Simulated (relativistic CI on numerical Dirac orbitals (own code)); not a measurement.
**Run report: Fe³⁺, relativistic CI calculation**

System: Fe³⁺.
Method: Dirac-Coulomb-Breit CI, KLI orbitals optimised for each configuration, model QED (radiative potential, 1s self-energy scaled to tabulated hydrogen-like ionisation energies), valence Slater integrals scaled by 0.9, multiplet model of photoemission in the sudden approximation in a parametric crystal field (relativistic CI on numerical Dirac orbitals, in-house).

### Results in brief

- outcome: converged
- hardware: 1 CPU thread, shared host

### Remarks

To bear in mind: free-ion energies without screening by ligands, so binding energies differ from solids by tens of eV; the exchange splitting of an s hole is too large without intra-shell correlation.

### Input file
```
atom Fe  Z=26  charge=3  electrons=23
nucleus A=56  rms_radius_fm=3.7377
hamiltonian dirac-coulomb  breit=on  qed=on  c_scale=1
orbitals kli  potential=per-configuration
slater_scale 0.9
correlation none
mixing on
configurations
  [Ar] 3d5
  [Ne] 3s 3p6 3d5
end
photoemission 3s T=80 lorentz=2.1 gauss=0.6
crystal_field Td 10Dq=-11500
```

The program writes its results to a structured record and prints no log; tables and figures of this report are taken from that record.

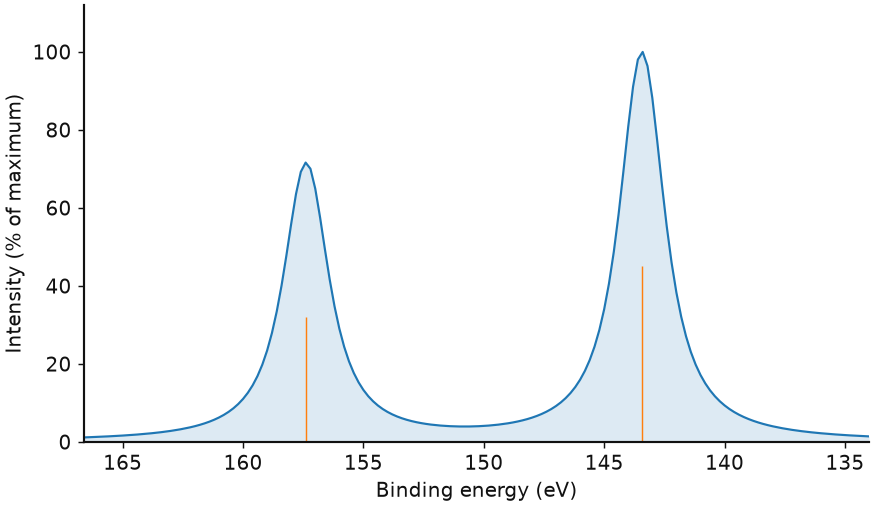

3s photoemission of Fe³⁺ (iron, Z = 26), [Ar] 3d⁵, in a field of Td symmetry with 10Dq = −11,500 cm⁻¹. Sticks are the strongest transitions, on a scale of their own. Multiplet model: relativistic Dirac–Coulomb–Breit theory, one configuration a step, Slater integrals scaled by 0.9, 80 K, Voigt broadening (Lorentzian 2.1 eV, Gaussian 0.6 eV full widths), computed with a radial Dirac CI code. The main maxima lie at 143.4 eV (100) and 157.4 eV (72), heights in % of the largest; the centroid is at 149.2 eV. The ground state has S = 2.50.
